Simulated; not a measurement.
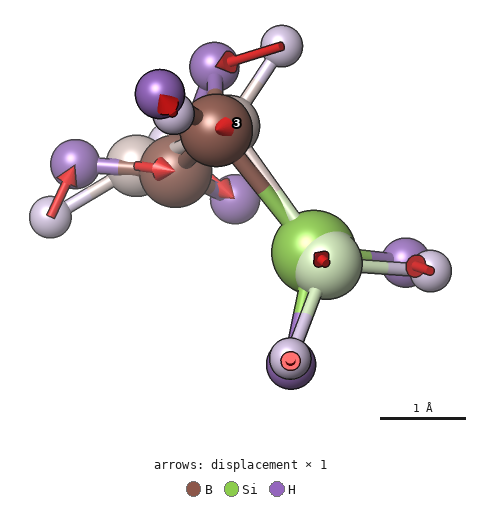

A relaxation of B2SiH6. The starting structure is drawn faded, the final one solid; red arrows show the displacements, at their true length. The two geometries are superimposed by the best rigid fit.

A ball-and-stick model, seen from a free direction.

These are results of an electronic-structure code, RKS PBE-D4/def2-SVP, not measurements.

Input file:
```yaml
crystal:
  periodic: [false, false, false]
  atoms:
    - {symbol: B, position_ang: [-1.014198, 0.491547, -1.145704]}
    - {symbol: Si, position_ang: [0.315396, -0.999571, 1.218252]}
    - {symbol: B, position_ang: [0.682083, 0.496416, -0.070548]}
    - {symbol: H, position_ang: [-1.125851, -0.202955, -2.111900]}
    - {symbol: H, position_ang: [-1.961101, 1.134222, -0.801176]}
    - {symbol: H, position_ang: [0.836416, 1.497459, 0.474057]}
    - {symbol: H, position_ang: [1.600166, 0.274681, -0.726640]}
    - {symbol: H, position_ang: [0.641874, -2.341656, 0.888679]}
    - {symbol: H, position_ang: [-0.345342, -0.754643, 2.451068]}
basis:
  gaussian: {orbitals: def2-SVP}
hamiltonian: {xc: pbe, dispersion: d4}
relax: {f_tol: 0.03, max_steps: 250}
```

Run as
```bash
dft run in.yaml --threads 2 --pin off --events-out ev --progress --plain --max-ram 4352MiB
```

Atoms of which element are displaced furthest, and by how much?

Hydrogen: up to 1.17 Å, against 0.61 Å for boron.

What happened in the run?

Over 18 geometry steps the energy falls by 1.910 eV. Largest force component: 3.2 eV/Å at the start, 0.011 eV/Å at the end. H4 moves most after the best rigid fit: 1.17 Å. By element the largest moves are H 1.17 Å, B 0.61 Å, Si 0.28 Å. Among the contacts that change: B1–H7 2.657 → 1.386 Å, B1–Si2 3.095 → 2.243 Å, B1–B3 2.008 → 1.682 Å, B3–H7 1.150 → 1.347 Å. Bond angles that change, for instance: B1–B3–H7 111.6° → 53.1°, Si2–B3–H6 111.7° → 139.0°, B1–B3–Si2 100.8° → 77.6°. The run took 19 s on 2 threads of Arm Neoverse V2, with other jobs on the host.
